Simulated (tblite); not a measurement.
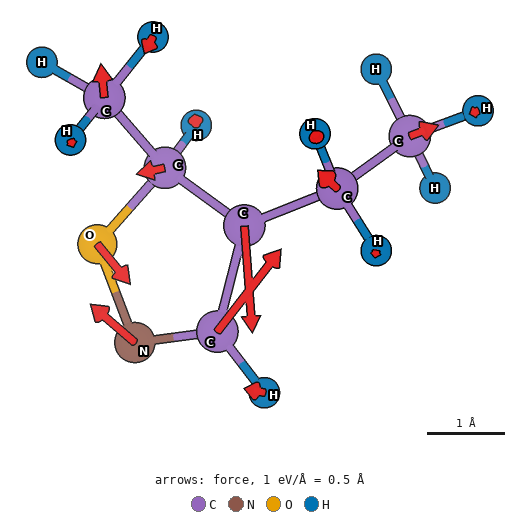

Starting geometry of C$_{6}$H$_{10}$NO (multiplicity 2) with the computed forces as red arrows. A ball-and-stick model, seen face on.

Theory: GFN2-xTB geometry optimisation, gas phase (tblite 0.8.0). 

**Is this structure relaxed? If not, where do the atoms go?**

It isn't relaxed: the largest force vector, on a C atom, is 2.99 eV/Å. The final displacements follow the starting forces only in part (cosine between the two patterns 0.49). After 35 geometry steps the energy has fallen by 5.90 kcal/mol. The atom that moves furthest after the best rigid fit is an H atom (0.11 Å). By element the largest moves are H 0.11 Å, C 0.06 Å, N 0.04 Å, O 0.04 Å. Some distances before and after: C–C 1.455 → 1.377 Å, N–O 1.421 → 1.360 Å, C–N 1.284 → 1.323 Å, C–C 1.464 → 1.498 Å. Bond angles that change, for instance: N–C–H 126.0° → 118.9°, C–C–H 120.9° → 127.9°, C–C–C 129.5° → 125.5°.

Run time: the GFN2-xTB geometry optimisation behind this (18 atoms in its input) took 0.22 s of wall time on one thread of Intel Xeon at 2.6 GHz, with a peak memory of 0.18 GiB. The host was shared with other jobs, which can slow a run.
